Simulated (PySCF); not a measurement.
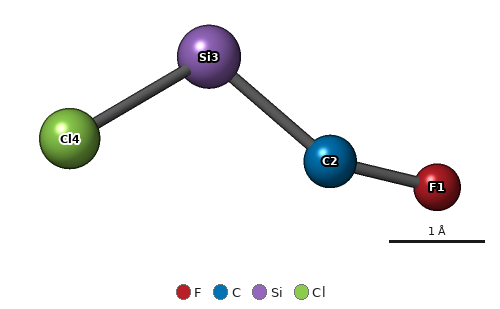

The structure (ball-and-stick view, seen at a tilt; atoms are numbered from 1 in the order of the input).

# Two runs on CClFSi

System: CClFSi, SMILES FC#[Si]Cl.
Method of run 1: RKS r2SCAN-D4/def2-TZVPP, density fitting (PySCF 2.14.0).

The geometry comes from this level: PBE0-D4/def2-TZVP. Text and figures count atoms from 1; the logs count them from 0 in places.

The input, run 1:
```python
import json, numpy as np
from pyscf import gto, scf, dft, mp, cc
EV, BOHR = 27.211386245988, 0.529177210903
mol = gto.M(atom="""
F 0.913306 -0.790708 1.719643
C 0.308053 -0.331556 0.702604
Si 0.346492 0.474245 -0.803776
Cl -1.551239 0.636508 -1.588945
""", basis="def2-tzvpp", charge=0, spin=0, max_memory=4335, verbose=0)
def mean_field(mol, dm=None):
    mf = dft.RKS(mol, xc="r2scan").density_fit()
    mf.conv_tol = 1e-9; mf.grids.level = 4
    mf.kernel(dm0=dm)
    if not mf.converged: mf = mf.newton().run(mf.mo_coeff, mf.mo_occ)
    assert mf.converged
    return mf
def d4(mol):
    from pyscf.dispersion.dftd4 import DFTD4Dispersion
    real = gto.M(atom=[(mol.atom_pure_symbol(i), mol.atom_coord(i)) for i in range(4)], unit='B', charge=mol.charge, spin=None, basis='def2-svp', verbose=0)
    r = DFTD4Dispersion(real, xc="r2scan", atm=True).get_dispersion(grad=True); return r["energy"], r["gradient"]
def energy_and_gradient(mol, dm=None):
    mf = mean_field(mol, dm); e, g = d4(mol)
    return mf, (mf.e_tot + e) * EV, (mf.nuc_grad_method().kernel()[:4] + g) * EV / BOHR
out = {}
mf = mean_field(mol); e = d4(mol)[0]
out.update(energy=(mf.e_tot + e) * EV, converged=True, dispersion=e * EV)
out['s2'] = mf.spin_square()[0]; out['nelec'] = mol.nelec
print(f"Total energy {out['energy']:.6f} eV, <S^2> {out['s2']:.4f}")
json.dump(out, open("out.json", "w"), default=float)
```

Launched with:
```bash
OMP_NUM_THREADS=2 python run.py
```

Hardware: 2 threads of Arm Neoverse V1, 23 GiB of memory available, shared host.

Output (run 1):
```
Total energy -24149.956661 eV, <S^2> 0.0000
```

For run 2 the input was changed thus:
```diff
-F 0.913306 -0.790708 1.719643
-C 0.308053 -0.331556 0.702604
-Si 0.346492 0.474245 -0.803776
-Cl -1.551239 0.636508 -1.588945
+F -1.589079 -0.402415 0.485174
+C -0.872244 0.219984 -0.419660
+Si 0.371882 1.382157 -0.717937
+Cl -1.249088 -0.246643 -2.094377
```

Predict how the results change.

With the same method and basis, run 2 lies 1.2 kcal/mol lower.

Output (run 2):
```
Total energy -24150.006585 eV, <S^2> 0.0000
```

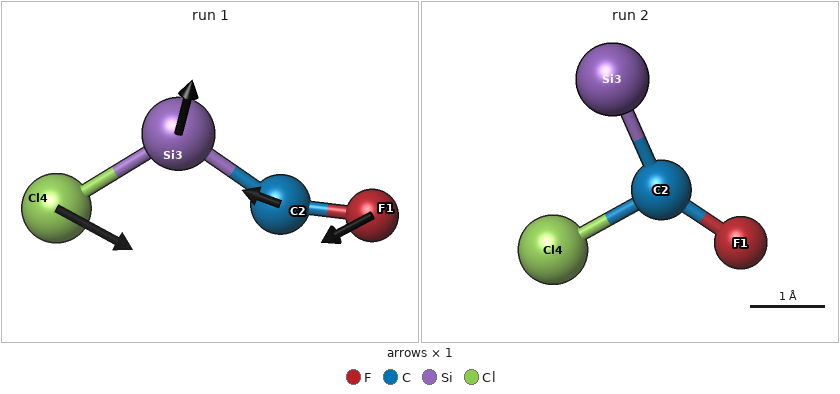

The two input geometries at one scale (ball-and-stick view, seen at a tilt). The black arrows on the first give the shifts of the atoms after the best rigid fit, at true length. The largest move after the best rigid fit is that of Cl4, 1.20 Å. By element the largest moves are Cl 1.20 Å, F 0.83 Å, Si 0.83 Å, C 0.57 Å. Among the contacts that change: C2–Cl4 3.106 → 1.779 Å, Si3–Cl4 2.060 → 2.679 Å, F1–C2 1.269 → 1.311 Å, C2–Si3 1.709 → 1.728 Å.

The two runs side by side:

| quantity | run 1 | run 2 |
| --- | --- | --- |
| outcome | converged | converged |
| total energy (hartree) | −887.494538 | −887.496373 |
| basis functions | 146 | 146 |
| wall time (shared host) | 21 s | 21 s |
